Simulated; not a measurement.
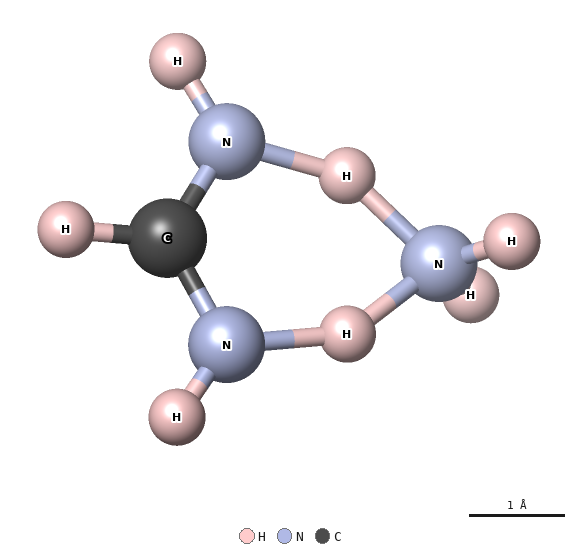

Starting structure of CH7N3. Style: ball-and-stick. Shown at a tilt.

The reaction that was planned forms N5–H6, H1–N7 and breaks H1–N2, H6–N7 (atoms numbered from 1 in input order).

These are results of RKS PBE0-D4/def2-SVP, not measurements.

The input:
```yaml
crystal:
  periodic: [false, false, false]
  atoms:
    - {symbol: H, position_ang: [-0.642400, 0.284700, 0.850100]}
    - {symbol: N, position_ang: [0.642000, 0.665900, 0.932100]}
    - {symbol: C, position_ang: [1.277800, 0.243500, -0.124800]}
    - {symbol: H, position_ang: [2.358300, 0.428900, -0.218800]}
    - {symbol: N, position_ang: [0.647900, -0.388200, -1.075400]}
    - {symbol: H, position_ang: [-0.642600, -0.525900, -0.730300]}
    - {symbol: N, position_ang: [-1.621800, -0.312400, 0.159000]}
    - {symbol: H, position_ang: [1.164000, 1.140000, 1.650900]}
    - {symbol: H, position_ang: [1.177100, -0.706500, -1.871100]}
    - {symbol: H, position_ang: [-2.349600, 0.310800, -0.153300]}
    - {symbol: H, position_ang: [-2.010700, -1.140900, 0.581500]}
basis:
  gaussian: {orbitals: def2-SVP}
hamiltonian: {xc: pbe0, dispersion: d4}
relax: {f_tol: 0.08, max_steps: 120, escape_saddle: false, constraints: [{distance: [4, 5]}, {distance: [0, 6]}, {distance: [0, 1]}, {distance: [5, 6]}]}
```

### Where does the constrained relaxation end?

The optimiser took 4 steps. H8 moves most after the best rigid fit: 0.041 Å. By element the largest moves are H 0.041 Å, N 0.028 Å, C 0.010 Å. Some distances before and after: C3–N5 1.304 → 1.315 Å, N7–H10 1.008 → 1.019 Å, C3–H4 1.100 → 1.107 Å, N2–H8 1.007 → 1.012 Å. Bond angles that change, for instance: H6–N5–H9 132.5° → 135.7°, C3–N2–H8 118.6° → 116.1°, H10–N7–H11 111.1° → 108.8°. The run took roughly 15 core-seconds on a shared host.

Final geometry:

```xyz
11

H    -0.6484    0.2909    0.8557
N     0.6403    0.6527    0.9564
C     1.2685    0.2396   -0.1224
H     2.3514    0.4443   -0.2265
N     0.6451   -0.4094   -1.0810
H    -0.6451   -0.5367   -0.7309
N    -1.6220   -0.3067    0.1569
H     1.2036    1.1428    1.6390
H     1.2117   -0.6870   -1.8719
H    -2.3728    0.3029   -0.1629
H    -2.0323   -1.1336    0.5875
```
